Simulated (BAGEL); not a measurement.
# HF/def2-SVP (density fitting with qzvpp-jkfit) run of GaH2BrCl− (SMILES [Cl][GaH2-][Br])

Aim: the energy change on altering one bond length of GaH2BrCl− at HF/def2-SVP (density fitting with qzvpp-jkfit), from 2 runs. 

The calculation is run with BAGEL 1.2.2.

7 further runs of the same task are left out: 5 that didn't finish, 2 set aside as unsound or not needed. Runs told in other sessions of the task aren't counted.

## 1. The structure to begin with

The species is GaH2BrCl− (5 atoms), meant as a singlet with charge -1. As SMILES, `[Cl][GaH2-][Br]`. Geometry: a GFN2-xTB relaxation, a rough one for these elements and not checked as a minimum.

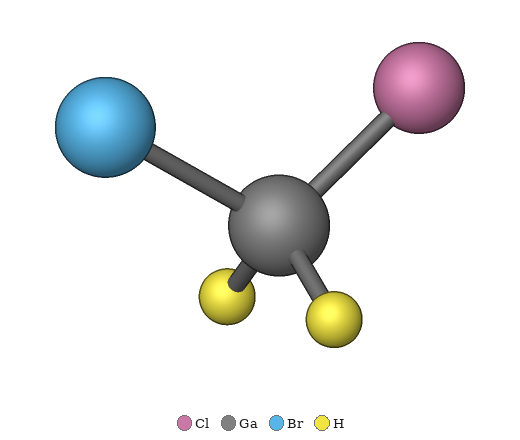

Viewed from a chosen angle; chlorine pink, gallium grey, bromine blue, hydrogen yellow.

## 2. The energy at HF/def2-SVP (density fitting with qzvpp-jkfit)

File calc.json:

```json
{ "bagel" : [

{
  "title" : "molecule",
  "basis" : "svp",
  "df_basis" : "qzvpp-jkfit",
  "angstrom" : "true",
  "geometry" : [
    { "atom" : "Cl", "xyz" : [   -1.629090,   -0.391110,    1.270210 ] },
    { "atom" : "Ga", "xyz" : [   -0.057620,    0.132860,   -0.085540 ] },
    { "atom" : "Br", "xyz" : [    1.749250,   -1.296680,    0.169090 ] },
    { "atom" : "H", "xyz" : [   -0.540440,   -0.026610,   -1.575910 ] },
    { "atom" : "H", "xyz" : [    0.477900,    1.581530,    0.222150 ] }
  ]
},
{ "title" : "hf", "charge" : -1 },
{ "title" : "print", "file" : "orbitals.molden", "orbitals" : "true" }

]}
```

Launch:

```console
$ BAGEL_NUM_THREADS=1 BAGEL calc.json > calc.out
```

Standard output:

```text
* using 1 threads per process

  ===============================================================
  ===============================================================

  *** Geometry ***

  { "atom" : "Cl", "xyz" : [     -3.078534,     -0.739091,      2.400349 ] },
  { "atom" : "Ga", "xyz" : [     -0.108886,      0.251069,     -0.161647 ] },
  { "atom" : "Br", "xyz" : [      3.305603,     -2.450370,      0.319534 ] },
  { "atom" : "H", "xyz" : [     -1.021284,     -0.050286,     -2.978038 ] },
  { "atom" : "H", "xyz" : [      0.903100,      2.988659,      0.419803 ] },

  Number of auxiliary basis functions:      696

  Since a DF basis is specified, we compute 2- and 3-index integrals:
    o Being stored without compression. Storage requirement is 0.047 GB

  Number of basis functions:       92
  Number of electrons      :       85

    * METHOD: MOLECULE                             0.54

  *** RHF ***

  === Nuclear Repulsion ===
   502.5093280532

      * DIIS with orbital gradients will be used.

  === RHF iteration (svp) ===
      0      -4955.74731223          0.00508239           0.23
      1      -4955.77993404          0.00238761           0.23
      2      -4955.78399077          0.00059768           0.22
      3      -4955.78433690          0.00018142           0.23
      4      -4955.78436698          0.00004384           0.23
      5      -4955.78436858          0.00001014           0.23
      6      -4955.78436873          0.00000347           0.23
      7      -4955.78436875          0.00000067           0.22
      8      -4955.78436875          0.00000015           0.23
      9      -4955.78436875          0.00000005           0.22
     10      -4955.78436875          0.00000001           0.22
     11      -4955.78436875          0.00000000           0.22
    * SCF iteration converged.

    * Permanent dipole moment:
           (   -0.438332,     0.314583,    -0.034712) a.u.

    * METHOD: HF                                   3.14

    * METHOD: PRINT                                0.02

  ===============================================================
```

Run time: 3.9 s. Hardware: 1 thread of Arm Neoverse V1, shared host; peak memory 0.21 GiB.

## 3. The distorted shape, same level

File input.json:

```json
{ "bagel" : [

{
  "title" : "molecule",
  "basis" : "svp",
  "df_basis" : "qzvpp-jkfit",
  "angstrom" : true,
  "geometry" : [
    { "atom" : "Cl", "xyz" : [   -3.797306,    1.324316,    0.964658 ] },
    { "atom" : "Ga", "xyz" : [   -2.225836,    1.848286,   -0.391092 ] },
    { "atom" : "Br", "xyz" : [    1.749250,   -1.296680,    0.169090 ] },
    { "atom" : "H", "xyz" : [   -2.708656,    1.688816,   -1.881462 ] },
    { "atom" : "H", "xyz" : [   -1.690316,    3.296956,   -0.083402 ] }
  ]
},
{
  "title" : "hf",
  "charge" : -1
},
{
  "title" : "print",
  "file" : "orbitals.molden",
  "orbitals" : true
}

]}
```

Launch:

```console
$ BAGEL_NUM_THREADS=1 BAGEL input.json > input.out
```

Standard output:

```text
* using 1 threads per process

  ===============================================================
  ===============================================================

  *** Geometry ***

  { "atom" : "Cl", "xyz" : [     -7.175868,      2.502595,      1.822939 ] },
  { "atom" : "Ga", "xyz" : [     -4.206220,      3.492754,     -0.739057 ] },
  { "atom" : "Br", "xyz" : [      3.305603,     -2.450370,      0.319534 ] },
  { "atom" : "H", "xyz" : [     -5.118618,      3.191400,     -3.555448 ] },
  { "atom" : "H", "xyz" : [     -3.194234,      6.230344,     -0.157607 ] },

  Number of auxiliary basis functions:      696

  Since a DF basis is specified, we compute 2- and 3-index integrals:
    o Being stored without compression. Storage requirement is 0.047 GB

  Number of basis functions:       92
  Number of electrons      :       85

    * METHOD: MOLECULE                             0.49

  *** RHF ***

  === Nuclear Repulsion ===
   327.1136108862

      * DIIS with orbital gradients will be used.

  === RHF iteration (svp) ===
      0      -4955.63951752          0.00648281           0.23
      1      -4955.69861614          0.00361468           0.22
      2      -4955.70635791          0.00058183           0.22
      3      -4955.70680366          0.00022209           0.22
      4      -4955.70685278          0.00007745           0.22
      5      -4955.70685927          0.00001688           0.22
      6      -4955.70686002          0.00000634           0.22
      7      -4955.70686017          0.00000161           0.22
      8      -4955.70686018          0.00000052           0.22
      9      -4955.70686018          0.00000018           0.22
     10      -4955.70686018          0.00000004           0.22
     11      -4955.70686018          0.00000002           0.22
     12      -4955.70686018          0.00000001           0.21
    * SCF iteration converged.

    * Permanent dipole moment:
           (    3.471665,    -2.663705,     0.413632) a.u.

    * METHOD: HF                                   3.30

    * METHOD: PRINT                                0.02

  ===============================================================
```

Wall time 4.2 s (1 thread of Arm Neoverse V1, shared host); peak memory 0.21 GiB.

## 4. Summary of results

At HF/def2-SVP (density fitting with qzvpp-jkfit):

| quantity | value |
| --- | --- |
| first shape: total energy | -4955.78437 Eh |
| first shape: HOMO energy | -5.39 eV |
| first shape: LUMO energy | 8.81 eV |
| first shape: HOMO–LUMO gap (to an unbound level, set by the basis) | 14.20 eV |
| distorted shape: total energy | -4955.70686 Eh |
| distorted shape: HOMO energy | -3.35 eV |
| distorted shape: LUMO energy | 3.22 eV |
| distorted shape: HOMO–LUMO gap (to an unbound level, set by the basis) | 6.58 eV |
| energy change with the Ga2–Br3 bond stretched from 2.318 to 5.100 Å | 2.109 eV |

What this shows: With the Ga2–Br3 bond stretched from 2.318 to 5.100 Å the energy rises by 2.11 eV (203 kJ/mol). The first shape isn't relaxed at this level, so the change isn't measured from a minimum.
